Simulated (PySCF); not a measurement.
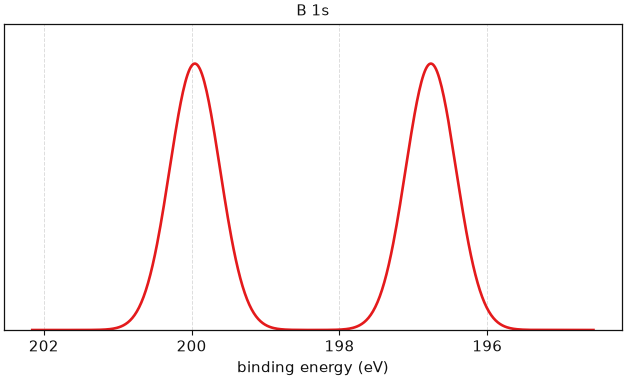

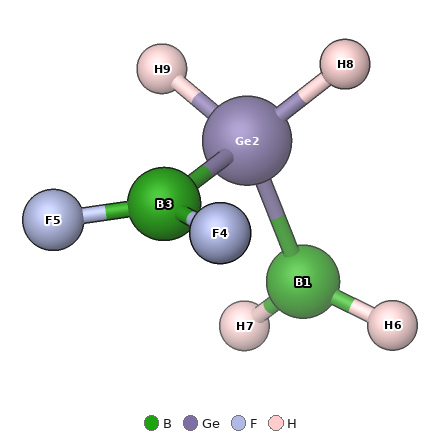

Simulated XPS of B₂GeH₄F₂, SMILES [BH2][GeH2][B](F)F, singlet. Vertical core-electron binding energies by ΔSCF (HF, pcX-2 on the ionised atom, pcseg-1 elsewhere, spin-free X2C; PySCF, at a PBE0-D3(BJ)/def2-SVP geometry (no frequency check)), gas phase, against the vacuum level. One atom of each kind was ionised; within a panel, areas follow the number of like atoms, Gaussians of 0.8 eV full width. Only the regions named are shown.

Question: Which atoms give which peak?

Answer:
| level | atoms | binding energy (eV) |
| --- | --- | --- |
| B 1s | B3 | 200.0 |
| B 1s | B1 | 196.8 |

Question: How large is the chemical shift across the B 1s region?

Answer: 3.2 eV, from B1 at 196.8 eV to B3 at 200.0 eV.

Note: one conformer of a flexible molecule.

The PySCF run behind this (9 atoms in its input) needed 21 s of wall time on one thread of Arm Neoverse N1, with a peak memory of 0.52 GiB. The host was shared with other jobs.
